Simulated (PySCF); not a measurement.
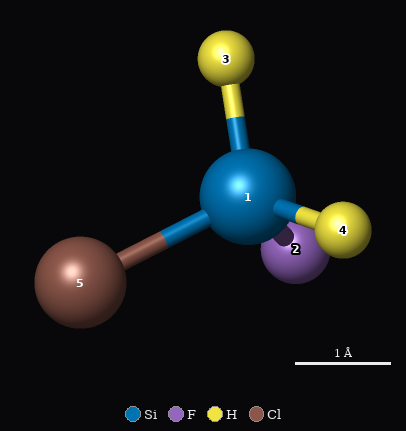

*The structure (ball-and-stick view, seen at a tilt; atoms are numbered from 1 in the order of the input).*

Bond lengths as drawn: Cl–Si 2.04 Å, F–Si 1.59 Å and H–Si 1.48 Å.

# Run report: SiH2ClF, frequency calculation

SiH2ClF, computed with RKS PBE0-D4/def2-TZVP, density fitting (PySCF 2.14.0).

The geometry comes from this level: PBE0-D4/def2-TZVP.

## Input file
```python
import json, numpy as np
from pyscf import gto, scf, dft, mp, cc
EV, BOHR = 27.211386245988, 0.529177210903
mol = gto.M(atom="""
Si -0.815549 -0.304111 0.306661
F 0.616679 -0.008960 0.929041
H -0.695353 -1.456555 -0.606317
H -1.296343 0.924584 -0.353194
Cl -2.099032 -0.787859 1.810776
""", basis="def2-tzvp", charge=0, spin=0, max_memory=8670, verbose=0)
def mean_field(mol, dm=None):
    mf = dft.RKS(mol, xc="pbe0").density_fit()
    mf.conv_tol = 1e-9; mf.grids.level = 4
    mf.kernel(dm0=dm)
    if not mf.converged: mf = mf.newton().run(mf.mo_coeff, mf.mo_occ)
    assert mf.converged
    return mf
def d4(mol):
    from pyscf.dispersion.dftd4 import DFTD4Dispersion
    real = gto.M(atom=[(mol.atom_pure_symbol(i), mol.atom_coord(i)) for i in range(5)], unit='B', charge=mol.charge, spin=None, basis='def2-svp', verbose=0)
    r = DFTD4Dispersion(real, xc="pbe0", atm=True).get_dispersion(grad=True); return r["energy"], r["gradient"]
def energy_and_gradient(mol, dm=None):
    mf = mean_field(mol, dm); e, g = d4(mol)
    return mf, (mf.e_tot + e) * EV, (mf.nuc_grad_method().kernel()[:5] + g) * EV / BOHR
out = {}
from pyscf.hessian import thermo
mf = mean_field(mol); n = mol.natm; h = mf.Hessian().kernel(); x0 = mol.atom_coords()
for i in range(n):
    for a in range(3):
        g = []
        for s in (1, -1):
            x = x0.copy(); x[i, a] += s * 0.005; g.append(d4(mol.set_geom_(x, unit='B', inplace=False))[1])
        h[i, :, a, :] += (g[0] - g[1]) / 0.01
for i in range(n): h[i, i] -= h[i].sum(0)  # translational sum rule: the analytic Hessian lacks the grid's response
w = thermo.harmonic_analysis(mol, h, imaginary_freq=False)['freq_wavenumber']; r = w[w > 0] * 1.239842e-4; T = [298.15, 498.15, 698.15, 898.15]
print("Vibrations: " + " ".join(f"{a:.2f}" for a in w) + f" cm⁻¹, zero-point energy {r.sum() / 2:.6f} eV")
A = [r.sum() / 2 + 8.617333e-5 * t * np.log(1 - np.exp(-r / 8.617333e-5 / t)).sum() for t in T]
out.update(energy=(mf.e_tot + d4(mol)[0]) * EV, converged=True, hessian=(h.transpose(0, 2, 1, 3).reshape(3 * n, -1) * EV / BOHR**2).round(5).tolist(), temperatures=T, free_energy=A)
out['s2'] = mf.spin_square()[0]; out['nelec'] = mol.nelec
print(f"Total energy {out['energy']:.6f} eV, <S^2> {out['s2']:.4f}")
json.dump(out, open("out.json", "w"), default=float)
```

Hardware: 4 threads of Arm Neoverse V2, 23 GiB of memory available, shared host.

Launched with:
```bash
OMP_NUM_THREADS=4 python run.py
```

## What the program printed
```
Vibrations: 247.63 565.70 640.17 728.18 884.12 924.15 966.33 2272.67 2285.70 cm⁻¹, zero-point energy 0.589833 eV
Total energy -23144.626992 eV, <S^2> 0.0000
```

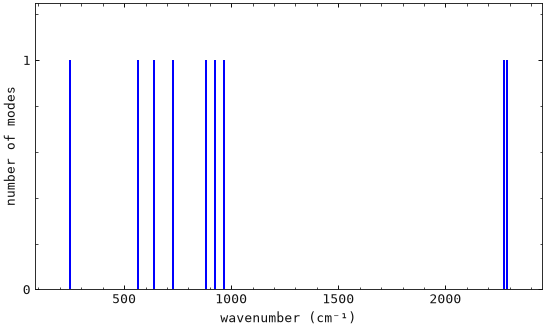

*Harmonic vibrational wavenumbers from the force constants; neighbouring modes closer than 9 cm⁻¹ are counted in one stick.*

9 modes from 248 to 2286 cm⁻¹, none imaginary.

## Results in brief

| quantity | value |
| --- | --- |
| outcome | converged |
| total energy | −23144.6270 eV |
| wall time | 49 s (CPU time 2.9 min) |
| peak memory | 1.6 GiB |
